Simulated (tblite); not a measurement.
# Run report: CH$_{8}$OSi$_{3}$, geometry relaxation (part 1 of 2)

CH$_{8}$OSi$_{3}$, SMILES [SiH3]C[Si]O[SiH3], computed with GFN2-xTB geometry optimisation, gas phase (tblite 0.8.0).

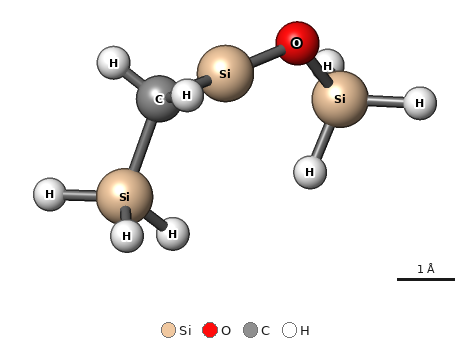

Fig. 1: The starting structure (ball-and-stick view, seen at a tilt).

Summary

| quantity | value |
| --- | --- |
| outcome | converged |
| total energy | −422.5453 eV |
| hardware | 1 CPU thread, shared host |
| wall time | 2.2 s |
| peak memory | 0.18 GiB |

Input file
```
{"job": {"kind": "relax", "xc": "GFN2-xTB", "basis": "xTB"}, "charge": 0, "multiplicity": 1}
Si    -0.377547     1.135176     0.405131
O     -0.113127     1.885858     1.964208
Si     1.433570     1.946648     2.824210
C     -0.884820     0.218414    -1.102235
Si     0.603199    -0.531453    -1.914877
H      1.295315     1.342906     4.112481
H      1.834882     3.308585     3.010997
H      2.407549     1.256816     2.098517
H     -1.549510    -0.539164    -0.837242
H     -1.341014     0.850944    -1.775127
H      1.688588    -0.512002    -0.982318
H      0.315052    -1.865108    -2.275616
H      0.941010     0.224070    -3.055175
```

The first line tells a small driver script what to run in tblite; the rest is the geometry in Å.

Run as:
```bash
OMP_NUM_THREADS=1 python <driver script> task.json out
```

The program's output
```
step      E/eV     max force
  0    -418.86463    5.826
  1    -419.77971    4.484
  2    -420.57272    2.820
  3    -420.97680    1.931
  4    -421.21771    0.937
  5    -421.29930    0.976
  6    -421.43320    0.944
  7    -421.54758    1.252
  8    -421.71748    1.201
  9    -421.80466    1.174
 10    -421.95545    1.003
 11    -422.05209    1.309
 12    -422.12470    1.049
 13    -422.17358    0.458
 14    -422.19751    0.429
 15    -422.21943    0.569
 16    -422.25180    0.615
 17    -422.27406    0.388
 18    -422.28866    0.286
 19    -422.29920    0.273
 20    -422.30924    0.326
 21    -422.32122    0.377
 22    -422.33272    0.372
 23    -422.34095    0.253
 24    -422.34620    0.191
 25    -422.35063    0.173
 26    -422.35582    0.200
 27    -422.36234    0.299
 28    -422.36839    0.278
 29    -422.37317    0.181
 30    -422.37794    0.204
 31    -422.38402    0.275
 32    -422.39342    0.379
 33    -422.40603    0.411
 34    -422.41630    0.250
 35    -422.42175    0.161
 36    -422.42588    0.199
 37    -422.43138    0.316
 38    -422.43804    0.286
 39    -422.44553    0.200
 40    -422.44878    0.157
 41    -422.45252    0.206
 42    -422.45761    0.231
 43    -422.46474    0.186
 44    -422.47129    0.205
 45    -422.47580    0.171
 46    -422.47851    0.139
 47    -422.48031    0.110
 48    -422.48206    0.134
 49    -422.48543    0.203
 50    -422.49111    0.267
 51    -422.49906    0.274
 52    -422.50596    0.190
 53    -422.51052    0.142
 54    -422.51123    0.205
 55    -422.51431    0.176
 56    -422.51638    0.130
 57    -422.52272    0.096
 58    -422.52627    0.153
 59    -422.52841    0.157
 60    -422.52997    0.096
 61    -422.53109    0.087
 62    -422.53191    0.080
 63    -422.53281    0.115
 64    -422.53412    0.136
 65    -422.53572    0.127
 66    -422.53709    0.074
 67    -422.53777    0.053
 68    -422.53811    0.051
 69    -422.53849    0.062
 70    -422.53906    0.065
 71    -422.53973    0.061
 72    -422.54023    0.044
 73    -422.54047    0.032
 74    -422.54061    0.029
 75    -422.54074    0.024
 76    -422.54085    0.032
 77    -422.54093    0.027
 78    -422.54099    0.018
 79    -422.54104    0.016
 80    -422.54107    0.011
 81    -422.54108    0.011
 82    -422.54110    0.010
 83    -422.54111    0.010
 84    -422.54112    0.011
 85    -422.54114    0.011
 86    -422.54117    0.016
 87    -422.54120    0.020
 88    -422.54123    0.021
 89    -422.54127    0.015
 90    -422.54130    0.013
 91    -422.54132    0.011
 92    -422.54134    0.013
 93    -422.54136    0.014
 94    -422.54139    0.016
 95    -422.54143    0.022
 96    -422.54148    0.023
 97    -422.54155    0.023
 98    -422.54163    0.027
 99    -422.54172    0.025
100    -422.54182    0.043
101    -422.54196    0.055
102    -422.54218    0.056
103    -422.54250    0.065
104    -422.54292    0.060
105    -422.54337    0.052
106    -422.54374    0.044
107    -422.54396    0.053
108    -422.54406    0.066
109    -422.54433    0.042
110    -422.54455    0.035
111    -422.54480    0.024
112    -422.54491    0.034
113    -422.54502    0.031
114    -422.54514    0.028
115    -422.54520    0.021
116    -422.54525    0.019
117    -422.54529    0.022
118    -422.54531    0.010
119    -422.54533    0.010
120    -422.54534    0.010
121    -422.54535    0.006
```

Trajectory as extended XYZ (Å, eV, eV/Å), 26 frames, from step=0 to step=121
```
13
Properties=species:S:1:pos:R:3:forces:R:3 step=0 energy=-418.86463
Si   -0.3775    1.1352    0.4051    1.2690   5.6840   0.1380
O    -0.1131    1.8859    1.9642    2.4250  -2.0240   1.2870
Si    1.4336    1.9466    2.8242   -3.0950   0.5730  -0.3630
C    -0.8848    0.2184   -1.1022    0.2640  -2.5380   1.1420
Si    0.6032   -0.5315   -1.9149    0.4570  -0.0380   0.1680
H     1.2953    1.3429    4.1125   -0.2940  -0.4500   0.6070
H     1.8349    3.3086    3.0110   -0.1030   0.5820  -0.1000
H     2.4075    1.2568    2.0985    0.9510  -0.8750  -1.0050
H    -1.5495   -0.5392   -0.8372   -1.6290  -1.7600  -0.1250
H    -1.3410    0.8509   -1.7751   -1.0230   1.4900  -0.9600
H     1.6886   -0.5120   -0.9823    0.6790  -0.0240   0.5130
H     0.3151   -1.8651   -2.2756   -0.2100  -1.2350  -0.3390
H     0.9410    0.2241   -3.0552    0.3090   0.6150  -0.9620
13
Properties=species:S:1:pos:R:3:forces:R:3 step=5 energy=-421.29930
Si   -0.3347    1.6755    0.3063   -0.4040  -0.1160  -0.1270
O     0.0140    1.6454    1.9795    0.4820  -0.2310  -0.6910
Si    1.3864    1.9372    2.8418   -0.0650  -0.4600  -0.3970
C    -0.9121    0.1557   -1.0034    0.3060   0.5500   0.2310
Si    0.6355   -0.5559   -1.9131   -0.3070   0.1000   0.2790
H     1.2460    1.3074    4.1472   -0.2410  -0.0360   0.0210
H     1.7923    3.3429    2.9859   -0.3170  -0.1230  -0.1450
H     2.4187    1.2305    2.0592    0.0070   0.0950   0.1070
H    -1.6621   -0.6564   -0.8337    0.5700   0.6980   0.3760
H    -1.3702    0.8498   -1.7320   -0.1020  -0.4080   0.2060
H     1.7579   -0.5195   -0.9466   -0.0630  -0.0720  -0.2480
H     0.3161   -1.9513   -2.3041    0.1910   0.2630   0.0260
H     0.9655    0.2603   -3.1141   -0.0570  -0.2620   0.3620
13
Properties=species:S:1:pos:R:3:forces:R:3 step=10 energy=-421.95545
Si   -0.5003    1.8669    0.2247   -0.0450   0.1870   0.3560
O     0.2138    1.4522    1.6724   -0.4750   0.0320  -0.3440
Si    1.3460    1.8129    2.7599    0.9530  -0.2910  -0.1140
C    -0.8151    0.3366   -0.8860   -0.5640  -0.3020  -0.7040
Si    0.5982   -0.5310   -1.8096    0.1940  -0.0460  -0.1230
H     1.1088    1.2806    4.1162   -0.2280  -0.0820  -0.4290
H     1.6120    3.2480    2.9005   -0.2240   0.0080  -0.1150
H     2.5111    1.2099    2.0547   -0.1160   0.0850   0.4210
H    -1.4852   -0.4625   -0.5589    0.1310   0.0170   0.7820
H    -1.4373    0.7613   -1.6916    0.1480   0.1900  -0.0160
H     1.7867   -0.5575   -1.0046    0.4880  -0.0520   0.4710
H     0.3684   -1.8916   -2.2936   -0.2740  -0.1310   0.1600
H     0.9459    0.1958   -3.0110    0.0120   0.3850  -0.3470
13
Properties=species:S:1:pos:R:3:forces:R:3 step=15 energy=-422.21943
Si   -0.5956    1.9223    0.2367    0.0050   0.1130  -0.0850
O     0.2870    1.4039    1.5294    0.0580   0.0190   0.1590
Si    1.3906    1.7344    2.6729   -0.4240   0.3700   0.0860
C    -0.8201    0.3777   -0.9037    0.3820   0.1230   0.0880
Si    0.6387   -0.5091   -1.7796    0.1170   0.0630  -0.0180
H     0.9987    1.2385    3.9978   -0.0990  -0.2240  -0.2650
H     1.4852    3.1935    2.8306    0.0190  -0.0510  -0.1330
H     2.5885    1.1807    2.1086    0.4860  -0.2540  -0.0570
H    -1.3758   -0.3506   -0.3110   -0.1250  -0.1320  -0.1320
H    -1.4725    0.7531   -1.6988   -0.1470  -0.2710   0.0710
H     1.8598   -0.5828   -0.9553   -0.1870   0.0410  -0.0130
H     0.3321   -1.8787   -2.2422   -0.1100   0.1170   0.2010
H     0.9364    0.2388   -3.0123    0.0240   0.0870   0.0960
13
Properties=species:S:1:pos:R:3:forces:R:3 step=20 energy=-422.30924
Si   -0.6065    1.9714    0.2280    0.0160  -0.0890  -0.2360
O     0.2980    1.4025    1.4838    0.1280   0.0760   0.0200
Si    1.3971    1.7343    2.6228    0.1230  -0.1400  -0.0310
C    -0.7846    0.4001   -0.8826   -0.2180   0.0130   0.0500
Si    0.6665   -0.4766   -1.7691   -0.1860   0.1210   0.1180
H     0.9173    1.1459    3.8743   -0.0180  -0.0730  -0.0970
H     1.4471    3.1928    2.7632    0.1120  -0.0450  -0.0420
H     2.6717    1.1408    2.1618   -0.2750   0.1540   0.0830
H    -1.3290   -0.3256   -0.2680    0.1590  -0.1520   0.0290
H    -1.5053    0.6650   -1.6655    0.0480   0.0490  -0.0130
H     1.8533   -0.5783   -0.9251    0.0790   0.0530   0.0640
H     0.2807   -1.8399   -2.1600   -0.0400   0.0130   0.0160
H     0.9469    0.2891   -2.9907    0.0730   0.0200   0.0410
13
Properties=species:S:1:pos:R:3:forces:R:3 step=25 energy=-422.35063
Si   -0.5924    1.9950    0.1763    0.0560   0.0260  -0.0250
O     0.3304    1.4266    1.4237   -0.0230   0.0490  -0.1530
Si    1.3963    1.7198    2.5969   -0.0670  -0.0250  -0.0330
C    -0.8140    0.4019   -0.8587    0.0490  -0.1100  -0.0690
Si    0.6563   -0.4336   -1.7296    0.1040  -0.0660  -0.0460
H     0.8596    1.0614    3.7795   -0.0520  -0.0120   0.0860
H     1.4680    3.1735    2.7139    0.0800   0.0490   0.1100
H     2.6764    1.1464    2.2004    0.0680  -0.0360  -0.0860
H    -1.2650   -0.3688   -0.2276   -0.1150   0.0380   0.0350
H    -1.5314    0.6278   -1.6525   -0.1410  -0.0390   0.0930
H     1.8541   -0.5524   -0.8972   -0.0020   0.0630   0.0570
H     0.2396   -1.7965   -2.1020    0.0240   0.0460  -0.0210
H     0.9751    0.3206   -2.9500    0.0180   0.0160   0.0510
13
Properties=species:S:1:pos:R:3:forces:R:3 step=30 energy=-422.37794
Si   -0.5647    2.0091    0.0955    0.0430   0.0250  -0.0090
O     0.3647    1.4626    1.3447    0.0460   0.0680   0.0830
Si    1.3799    1.7011    2.5755    0.0620   0.0670   0.0260
C    -0.8331    0.3727   -0.8562   -0.1020   0.0470   0.0560
Si    0.6727   -0.4237   -1.7094   -0.0920   0.0440   0.0440
H     0.8096    1.0193    3.7466    0.0180   0.1040  -0.1740
H     1.5190    3.1567    2.7399   -0.0460  -0.1370   0.0990
H     2.6760    1.1445    2.1845   -0.0410  -0.0740  -0.0300
H    -1.2693   -0.3791   -0.1899    0.0290   0.0360   0.0370
H    -1.6009    0.5856   -1.6065    0.0520  -0.1360  -0.0770
H     1.8605   -0.5068   -0.8515   -0.0880   0.0100   0.0030
H     0.2322   -1.7695   -2.0898    0.1020  -0.0900  -0.0560
H     1.0067    0.3493   -2.9104    0.0160   0.0350  -0.0020
13
Properties=species:S:1:pos:R:3:forces:R:3 step=35 energy=-422.42175
Si   -0.5098    2.0634   -0.0436   -0.0770   0.0260  -0.1120
O     0.4607    1.5640    1.1935   -0.0530   0.0770  -0.0250
Si    1.3936    1.6650    2.5001    0.0310   0.0510   0.0180
C    -0.8962    0.3579   -0.8236    0.1540  -0.0010   0.0470
Si    0.6505   -0.3849   -1.6531    0.0330  -0.0520  -0.0500
H     0.6909    0.9765    3.5787   -0.0180  -0.1010  -0.0130
H     1.5563    3.0763    2.8360    0.0180   0.1020   0.0300
H     2.6836    1.0800    2.1473   -0.0080  -0.0950  -0.0290
H    -1.2337   -0.3325   -0.0500    0.0070  -0.1160   0.1050
H    -1.7079    0.4048   -1.5516    0.0270   0.1430  -0.0260
H     1.8160   -0.4253   -0.7637   -0.0870  -0.0530   0.0490
H     0.2880   -1.7435   -2.0825    0.0950   0.0090  -0.0150
H     1.0611    0.4201   -2.8146   -0.1220   0.0090   0.0210
13
Properties=species:S:1:pos:R:3:forces:R:3 step=40 energy=-422.44878
Si   -0.4848    2.0598   -0.1157   -0.0170   0.0330   0.0430
O     0.4547    1.6702    1.1826    0.0170   0.1110   0.0120
Si    1.4029    1.6880    2.4884   -0.1180  -0.0170   0.0090
C    -0.9007    0.3225   -0.8045   -0.0470   0.0030   0.0290
Si    0.6432   -0.3919   -1.6533    0.0170  -0.0360   0.0460
H     0.6738    0.9478    3.5235    0.0240  -0.0010  -0.0490
H     1.6071    3.0826    2.9096    0.0070  -0.1290  -0.0820
H     2.6548    1.0285    2.1120   -0.0390   0.0340  -0.0210
H    -1.2390   -0.3703   -0.0225    0.0530   0.0980  -0.1110
H    -1.7093    0.3971   -1.5413    0.0650  -0.0140   0.1340
H     1.7592   -0.4107   -0.7115    0.0850  -0.0590   0.0530
H     0.3536   -1.7542   -2.1069    0.0260  -0.0410  -0.0450
H     1.0376    0.4522   -2.7875   -0.0730   0.0170  -0.0170
13
Properties=species:S:1:pos:R:3:forces:R:3 step=45 energy=-422.47580
Si   -0.5022    2.1176   -0.2050    0.0340   0.0850   0.0560
O     0.5128    1.8426    1.0607   -0.0340   0.0350   0.0130
Si    1.3720    1.6494    2.4090    0.1160  -0.0690  -0.0510
C    -0.8892    0.3295   -0.7524    0.0850  -0.0520  -0.0270
Si    0.6564   -0.3898   -1.5941    0.0450   0.0230  -0.0440
H     0.5770    0.8592    3.3486   -0.0540  -0.0290  -0.0230
H     1.6213    2.9929    2.9188    0.0210   0.0730   0.0620
H     2.6341    0.9697    2.0810   -0.1520   0.0350  -0.0710
H    -1.1524   -0.3084    0.0902   -0.0820  -0.0650   0.1140
H    -1.7332    0.3167   -1.4427   -0.0260  -0.0160  -0.0190
H     1.7457   -0.4227   -0.6107    0.0110  -0.0220  -0.1140
H     0.4339   -1.7472   -2.1159   -0.0230   0.0730   0.0490
H     0.9770    0.5123   -2.7144    0.0580  -0.0710   0.0560
13
Properties=species:S:1:pos:R:3:forces:R:3 step=50 energy=-422.49111
Si   -0.4945    2.1391   -0.2399   -0.0560  -0.0620  -0.0460
O     0.5261    1.9672    1.0307   -0.0200  -0.0020   0.0370
Si    1.3628    1.6437    2.3709   -0.2380   0.0890   0.0800
C    -0.8753    0.3139   -0.7135   -0.1430   0.0460   0.1470
Si    0.6635   -0.3901   -1.5719   -0.0330   0.0410   0.0810
H     0.5218    0.8222    3.2487   -0.0060   0.0280  -0.0440
H     1.6497    2.9492    2.9625    0.0080  -0.0050   0.0340
H     2.5744    0.9358    2.0064    0.1850  -0.1200  -0.1390
H    -1.1453   -0.2969    0.1575    0.0860   0.0540  -0.0870
H    -1.7331    0.2783   -1.3924    0.0720   0.0040   0.0280
H     1.7483   -0.4352   -0.5974    0.1490  -0.0070   0.0150
H     0.4785   -1.7307   -2.1188   -0.0930  -0.1200  -0.0220
H     0.9764    0.5252   -2.6701    0.0910   0.0540  -0.0840
13
Properties=species:S:1:pos:R:3:forces:R:3 step=55 energy=-422.51431
Si   -0.5232    2.1697   -0.2612   -0.0240   0.1110  -0.0260
O     0.5340    2.0982    0.9883   -0.1260  -0.0020  -0.0640
Si    1.3180    1.6224    2.3125    0.1700  -0.0250  -0.0380
C    -0.8606    0.3254   -0.6374    0.1440  -0.0600  -0.0720
Si    0.6865   -0.3685   -1.5152    0.0060  -0.0720  -0.0680
H     0.4209    0.7617    3.0879    0.0220   0.0340   0.0210
H     1.6580    2.8792    2.9784   -0.0260  -0.0620   0.0760
H     2.5229    0.8964    1.8891   -0.1020   0.0230   0.0090
H    -1.0950   -0.2550    0.2588    0.0750  -0.0250  -0.0010
H    -1.7179    0.2274   -1.3071    0.0000   0.0100   0.0070
H     1.8363   -0.4693   -0.6114   -0.0470   0.0400   0.0110
H     0.4534   -1.7064   -2.0822   -0.0670   0.0600   0.0600
H     1.0197    0.5405   -2.6276   -0.0250  -0.0310   0.0840
```

Hardware: one thread of Arm Neoverse V1. The machine was shared with other jobs.
